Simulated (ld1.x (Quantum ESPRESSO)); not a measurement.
Input of ld1.x (Quantum ESPRESSO) 7.5:

```
 &input
   title='Fm', zed=100., rel=1, dft='BP', iswitch=3,
   config='[Rn] 5f12 6d0 7s1.5 7p0',
   nld=4, rlderiv=3.70, eminld=-4.0, emaxld=5.0, deld=0.02
 /
 &inputp
   pseudotype=2, tm=.false., rho0=0.001, lloc=-1, rcloc=1.05,
   nlcc=.true.,
   file_pseudopw='Fm.UPF', file_wfcaegen='ae.wfc', file_wfcncgen='nc.wfc', file_beta='beta', file_chi='chi'
 /
4
7S  1  0   1.50   0.00  3.40  3.40  0.0
6P  2  1   6.00   0.00  2.05  2.05  0.0
6D  3  2   0.00   0.00  2.25  2.25  0.0
5F  4  3  12.00   0.00  1.35  1.35  0.0
 &test
   configts(1)='5f12 6p6 6d0 7s1.5 7p0'
 /
```

Run as:
```bash
ld1.x < Fm.in > Fm.out
```

Functional and relativity: BP86, scalar-relativistic.

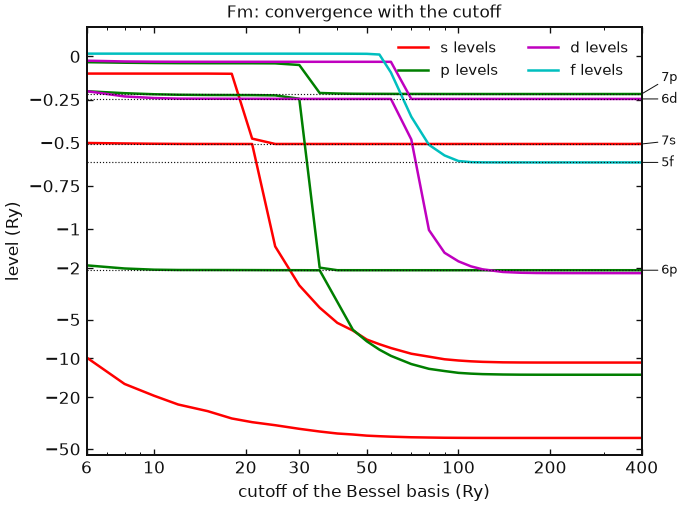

The pseudo-atom Hamiltonian at the reference potential is diagonalised in spherical Bessel functions (20 bohr box) up to the cutoff. Curves: the lowest levels of each channel that holds a bound state. Dotted lines: the all-electron valence levels.

Question: Does every curve settle on an all-electron level?

Answer: Ghost states below the valence levels: s at -559.1 eV, p at -181.7 eV, s at -146.3 eV, d at -29.8 eV. A ghost is a curve that settles on no dotted line: a bound state with no counterpart among the valence levels. In Ry: s -41.09, p -13.35, s -10.75, d -2.19.

Question: From which cutoff on does the ghost show?

Answer: The lowest s curve lies clearly below the lowest valence level of its channel already at the lowest cutoff, 6 Ry, and ends at -41.09 Ry.

Question: Read the all-electron valence levels.

Answer: 7s: -0.51 Ry; 6p: -2.08 Ry; 7p: -0.22 Ry; 6d: -0.25 Ry; 5f: -0.61 Ry.

Run time: the calculation behind this took 2.7 s on one thread (processor not recorded).
